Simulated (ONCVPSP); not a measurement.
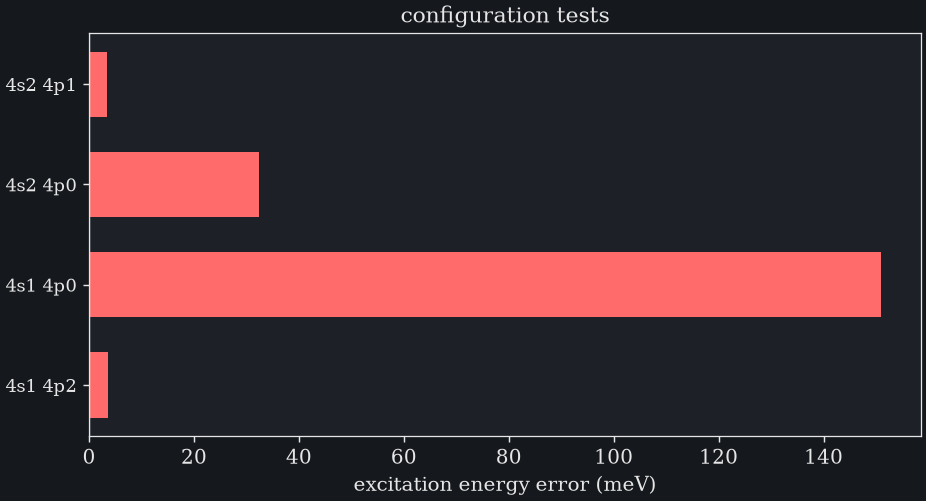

Fig. 1: Errors, all-electron minus pseudo, of the energies of valence configurations relative to the unpolarised reference 4s2 4p2.

- Worst configuration: 4s1 4p0 (charge +3): the error is +151 meV on an all-electron energy of +58.56 eV relative to the reference, or 0.26 %.
- Configurations within 10 meV and within 50 meV: 2 and 3 of 4.

**Run report: Ge, pseudopotential generation**

- system: germanium (Ge, Z = 32), core [Ar] 3d10, reference valence 4s2 4p2, valence charge 4.
- method: ONCV potential, LDA (Perdew-Wang 92), scalar-relativistic, made with ONCVPSP 4.0.1

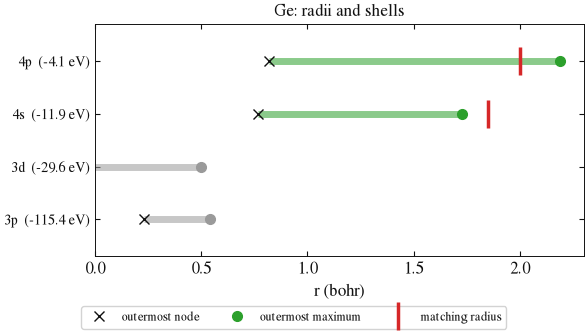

Fig. 2: Outer shells of the all-electron reference atom: each bar runs from the outermost node (or the nucleus) to the outermost maximum of u(r); the tick is the radius chosen for the pseudo-wave. Shells without a tick have no pseudo-wave of their own. Levels, nodes and maxima are from ld1.x, scalar-relativistic.

- Radii against the shells: 4s: 1.85 bohr, outside the maximum; 4p: 2.00 bohr, between node and maximum.

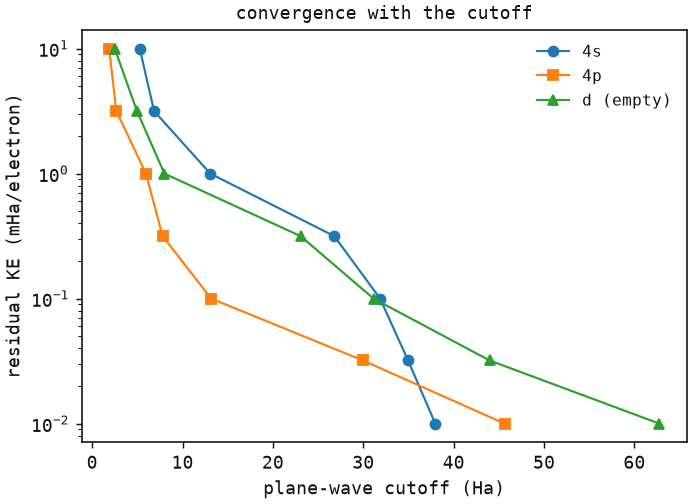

Fig. 3: Residual kinetic energy of the pseudo-waves (the first of each channel, and further valence shells) beyond the plane-wave cutoff, as the generator prints it.

- Hardest wave at 1 mHa per electron: 4s, with rc = 1.85 bohr and qcut = 3.7 1/bohr. The optimisation minimises, but can't always remove, the kinetic energy above qcut²/2 = 6.8 Ha, and a larger rc would as a rule soften the wave at some cost in transferability.
- Cutoffs for 1 mHa per electron: 4s: 13 Ha; d (empty): 8.0 Ha; 4p: 6.0 Ha.
- Cutoffs for the occupied states: 13 Ha for 1 mHa and 32 Ha for 0.1 mHa per electron. The first is set by 4s.

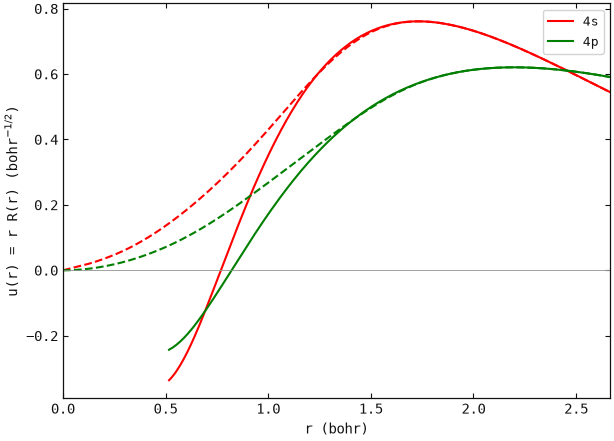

Fig. 4: All-electron valence functions (solid) with their pseudo partners (dashed). The innermost oscillations of some all-electron curves aren't drawn. Reference configuration 4s2 4p2.

- Matching radii: 4s at 1.85 bohr; 4p at 2.00 bohr. The curves merge smoothly, so the plot gives these only roughly.
- Nodes of the pseudo-waves: 4s has no node; 4p has no node.

These pictures come from the run below.

## The input
```
# ATOM AND REFERENCE CONFIGURATION
# atsym  z   nc   nv     iexc    psfile
  Ge 32.00    6    2  -001012      upf
#
#   n    l    f
    1    0    2.00
    2    0    2.00
    2    1    6.00
    3    0    2.00
    3    1    6.00
    3    2   10.00
    4    0    2.00
    4    1    2.00
#
# PSEUDOPOTENTIAL AND OPTIMIZATION
# lmax
    2
#
#   l,   rc,      ep,       ncon, nbas, qcut
    0    1.85    0.00    4    7    3.70
    1    2.00    0.00    4    8    4.10
    2    2.05    0.26    3    6    4.00
#
# LOCAL POTENTIAL
# lloc, lpopt,  rc(5),   dvloc0
    4    5    1.65    0.00
#
# VANDERBILT-KLEINMAN-BYLANDER PROJECTORs
# l, nproj, debl
    0    1    2.50
    1    2    3.40
    2    2    2.80
#
# MODEL CORE CHARGE
# icmod, fcfact, rcfact
    3    4.75    1.00
#
# LOG DERIVATIVE ANALYSIS
# epsh1, epsh2, depsh
   -2.00    5.00    0.02
#
# OUTPUT GRID
# rlmax, drl
    6.00    0.01
#
# TEST CONFIGURATIONS
# ncnf
    4
# nvcnf
#   n    l    f
    2
    4    0    2.00
    4    1    1.00
#
    2
    4    0    2.00
    4    1    0.00
#
    2
    4    0    1.00
    4    1    0.00
#
    2
    4    0    1.00
    4    1    2.00
#
```

Launched with:
```bash
oncvpsp.x < Ge.dat > Ge.out
```

## The program's output (extracts)
```
ONCVPSP  (Optimized Norm-Conservinng Vanderbilt PSeudopotential)
scalar-relativistic version 4.0.1

#   n    l    f        energy (Ha)
    1    0    2.00    -4.0208007E+02
    2    0    2.00    -5.0326278E+01
    2    1    6.00    -4.4027711E+01
    3    0    2.00    -6.1642947E+00
    3    1    6.00    -4.2403417E+00
    3    2   10.00    -1.0862891E+00
    4    0    2.00    -4.3899520E-01
    4    1    2.00    -1.4871438E-01

Reference configufation results
  iterations    27
  all-electron total energy (Ha)   -2.09589946D+03

Begin loop to  construct optimized pseudo wave functions
and semi-local pseudopoentials for all angular momenta

Calculating optimized projector #   1

 for l=   0

    Fraction of norm inside rc  0.424316
    Optimizing pswf for qcut=   3.71 a_B^-1,  ecut=   6.88 Ha
    Residual kinetic energy error=  2.81D-03 Ha

    Energy error per electron        Cutoff
         Ha          eV             Ha
         0.01000     0.27211        5.26
         0.00100     0.02721       13.07
         0.00010     0.00272       31.86
         0.00001     0.00027       37.96

   Wellstate for l =  1  n =  6
     eigenvalue =   3.2513
     asymptotic potential =   3.7513
     half-point radius =  3.3339

Calculating optimized projector #   1

 for l=   1

    Fraction of norm inside rc  0.254345
    Optimizing pswf for qcut=   4.10 a_B^-1,  ecut=   8.41 Ha
    Residual kinetic energy error=  2.14D-04 Ha

    Energy error per electron        Cutoff
         Ha          eV             Ha
         0.01000     0.27211        1.88
         0.00100     0.02721        5.95
         0.00010     0.00272       13.17
         0.00001     0.00027       45.63

Calculating optimized projector #   2

 for l=   1

    Fraction of norm inside rc  0.144526
    Optimizing pswf for qcut=   4.10 a_B^-1,  ecut=   8.41 Ha
    Residual kinetic energy error=  1.90D-02 Ha

    Energy error per electron        Cutoff
         Ha          eV             Ha
         0.01000     0.27211        9.10
         0.00100     0.02721       18.73
         0.00010     0.00272       55.86
         0.00001     0.00027       65.98

   Wellstate for l =  2  n =  4
     eigenvalue =   0.2600
     asymptotic potential =   0.7600
     half-point radius =  5.3317

   Wellstate for l =  2  n =  6
     eigenvalue =   3.0600
     asymptotic potential =   3.5600
     half-point radius =  3.8102

Calculating optimized projector #   1

 for l=   2

    Fraction of norm inside rc  0.089313
    Optimizing pswf for qcut=   4.00 a_B^-1,  ecut=   8.02 Ha
    Residual kinetic energy error=  1.00D-03 Ha

    Energy error per electron        Cutoff
         Ha          eV             Ha
         0.01000     0.27211        2.50
         0.00100     0.02721        7.99
         0.00010     0.00272       31.13
         0.00001     0.00027       62.74

Calculating optimized projector #   2

 for l=   2

    Fraction of norm inside rc  0.167406
    Optimizing pswf for qcut=   4.00 a_B^-1,  ecut=   8.02 Ha
    Residual kinetic energy error=  7.90D-02 Ha

    Energy error per electron        Cutoff
         Ha          eV             Ha
         0.01000     0.27211       38.17
         0.00100     0.02721       59.72

Construct Vanderbilt / Kleinmman-Bylander projectors

B matrix Hermiticity error, ll=   1
   1   2   -1.5428E-04

  Orthonormal projector coefficients  3.8959E+00  7.1598E-01

B matrix Hermiticity error, ll=   2
   1   2   -9.3595E-05

  Orthonormal projector coefficients  9.3503E+00  6.9320E-01

Model core correction analysis
  based on d2Exc/dn_idn_j

d2excae - all-electron derivatives

   -2.897478D-02   -2.278963D-02
   -2.278919D-02   -2.449923D-02

d2excps - pseudofunction derivatives with no core correction

   -4.207391D-02   -2.894663D-02
   -2.895030D-02   -2.759889D-02

rms 2nd derivative error    8.016596E-03

rmatch, rhocmatch    1.5203    0.6932

Teter function model core charge with specified parameters

d2excps - pseudofunction derivatives with core correction

   -3.770840D-02   -2.718364D-02
   -2.718537D-02   -2.686940D-02

rms 2nd derivative error    5.489253E-03

Pseudoatom total energy   -3.840407

Diagnostic tests using Vanderbilt-Kleinman-Bylander pseudopotentials
  1 or more projectors used as specified by nproj input data

   l    rcore       rmatch      e in        delta e   norm test  slope test

   0   1.8521509   1.9083862  -0.4389952  -0.0000024   0.9999995   1.0000163

   1   2.0019357   2.0627188  -0.1487144   0.0000002   1.0000165   1.0000003
   1   2.0019357   2.0627188   3.2512856   0.0000450   1.0002241   1.0002241

   2   2.0504163   2.1126714   0.2600000  -0.0003405   0.9997730   0.9997730
   2   2.0504163   2.1126714   3.0600000  -0.0002099   1.0007552   1.0007552

 Testing for bound ghosts
   n   l    E NL Schr. Eq   E Basis Diag.   E Cutoff

   1   0       -0.438998       -0.435919     36.50

   2   1       -0.148714       -0.135153     75.02

 Testing for highly-localized positive-energy ghosts
       l    <radius>/rc     E Basis Diag.   E Cutoff

       0        0.976654        1.753352     36.50  WARNING - GHOST(+)

Test configuration 0

   n   l     f        eae           eps        diff
   1   0  2.0000 -402.08006791
   2   0  2.0000  -50.32627815
   2   1  6.0000  -44.02771123
   3   0  2.0000   -6.16429471
   3   1  6.0000   -4.24034169
   3   2 10.0000   -1.08628908
   4   0  2.0000   -0.43899520   -0.43899761   -2.40D-06
   4   1  2.0000   -0.14871438   -0.14871419    1.98D-07

    Total energies and differences
      AE_ref= -2.09589946D+03  AE_tst= -2.09589946D+03  dif=  0.00D+00
      PS_ref= -3.84040721D+00  PS_tst= -3.84040721D+00  dif=  0.00D+00
      PSP excitation error=  0.00D+00

Test configuration 1

   n   l     f        eae           eps        diff
   1   0  2.0000 -402.41701054
   2   0  2.0000  -50.66024650
   2   1  6.0000  -44.36208384
   3   0  2.0000   -6.49803710
   3   1  6.0000   -4.57407500
   3   2 10.0000   -1.41913436
   4   0  2.0000   -0.74021131   -0.73980832    4.03D-04
   4   1  1.0000   -0.42146137   -0.42101812    4.43D-04

    Total energies and differences
      AE_ref= -2.09589946D+03  AE_tst= -2.09561905D+03  dif=  2.80D-01
      PS_ref= -3.84040721D+00  PS_tst= -3.56012167D+00  dif=  2.80D-01
      PSP excitation error=  1.27D-04

Test configuration 2

   n   l     f        eae           eps        diff
   1   0  2.0000 -402.82842097
   2   0  2.0000  -51.06508515
   2   1  6.0000  -44.76777488
   3   0  2.0000   -6.90192104
   3   1  6.0000   -4.97785661
   3   2 10.0000   -1.82088312
   4   0  2.0000   -1.08894223   -1.08684947    2.09D-03

    Total energies and differences
      AE_ref= -2.09589946D+03  AE_tst= -2.09504172D+03  dif=  8.58D-01
      PS_ref= -3.84040721D+00  PS_tst= -2.98385818D+00  dif=  8.57D-01
      PSP excitation error=  1.19D-03

Test configuration 3

   n   l     f        eae           eps        diff
   1   0  2.0000 -403.35892087
   2   0  2.0000  -51.58296644
   2   1  6.0000  -45.28677520
   3   0  2.0000   -7.41979906
   3   1  6.0000   -5.49515852
   3   2 10.0000   -2.33293259
   4   0  1.0000   -1.50292907   -1.49474574    8.18D-03

    Total energies and differences
      AE_ref= -2.09589946D+03  AE_tst= -2.09374760D+03  dif=  2.15D+00
      PS_ref= -3.84040721D+00  PS_tst= -1.69408665D+00  dif=  2.15D+00
      PSP excitation error=  5.55D-03

Test configuration 4

   n   l     f        eae           eps        diff
   1   0  2.0000 -402.48252724
   2   0  2.0000  -50.72345673
   2   1  6.0000  -44.42519182
   3   0  2.0000   -6.56306034
   3   1  6.0000   -4.63885205
   3   2 10.0000   -1.48214712
   4   0  1.0000   -0.77633679   -0.77585089    4.86D-04
   4   1  2.0000   -0.44986798   -0.44946714    4.01D-04

    Total energies and differences
      AE_ref= -2.09589946D+03  AE_tst= -2.09529644D+03  dif=  6.03D-01
      PS_ref= -3.84040721D+00  PS_tst= -3.23751064D+00  dif=  6.03D-01
      PSP excitation error=  1.31D-04
```

## Key numbers

- outcome: generated
- cutoffs needed: 13 Ha and 32 Ha (the cutoffs at which the residual kinetic energy of the hardest occupied pseudo-wave falls to 1 and 0.1 mHa per electron)
- ghost test: no bound ghost flagged; GHOST(+) flagged for s at 47.7 eV
- largest excitation error: +151 meV (all-electron minus pseudo) for 4s1 4p0, out of 4 test configurations
- rms error of d²Exc/dni dnj: 8.02 mHa without and 5.49 mHa with the model core
- range over which the phases arctan(r R′/R) at the test radius agree within 0.05 rad (a looser test near the poles than one of phase shifts): s: up to about 0.9 Ha; p: up to about 4.2 Ha; d: between about -0.6 and 4.0 Ha; f: not judged, local potential alone
- hardware: 1 CPU thread, shared host
- wall time: 2.7 s
